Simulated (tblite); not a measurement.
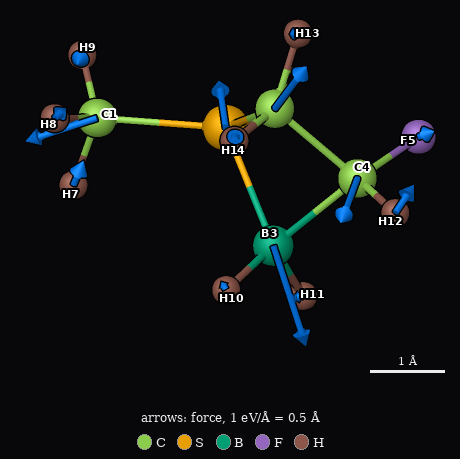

Starting geometry of C$_{3}$H$_{8}$BFS with the computed forces as blue arrows. The picture is a ball-and-stick view, seen at a tilt.

These are results of GFN2-xTB geometry optimisation, gas phase in tblite 0.8.0, not measurements. 

### What follows when this structure is relaxed?

It isn't relaxed: the largest force vector, on the B atom, is 3.15 eV/Å. The final displacements have little in common with the starting forces (cosine between the two patterns 0.12). After 107 geometry steps the energy has fallen by 1.238 eV. The atom that moves furthest after the best rigid fit is the F atom (1.86 Å). By element the largest moves are F 1.86 Å, H 1.75 Å, C 0.73 Å, S 0.50 Å, B 0.45 Å. Among the contacts that change: B–S 1.826 → 2.039 Å, C–S 1.763 → 1.827 Å, C–H 1.124 → 1.085 Å, B–C 1.601 → 1.635 Å. Among the angles between lasting bonds that change: C–S–C 117.7° → 99.5°, C–S–B 116.9° → 101.0°, S–C–C 86.9° → 98.8°. Among other motions, torsion angles change about C–S by about 65°, C–C by about 60°, B–S by about 60°. The run took 0.94 s on 1 thread of Arm Neoverse N1 (shared host).
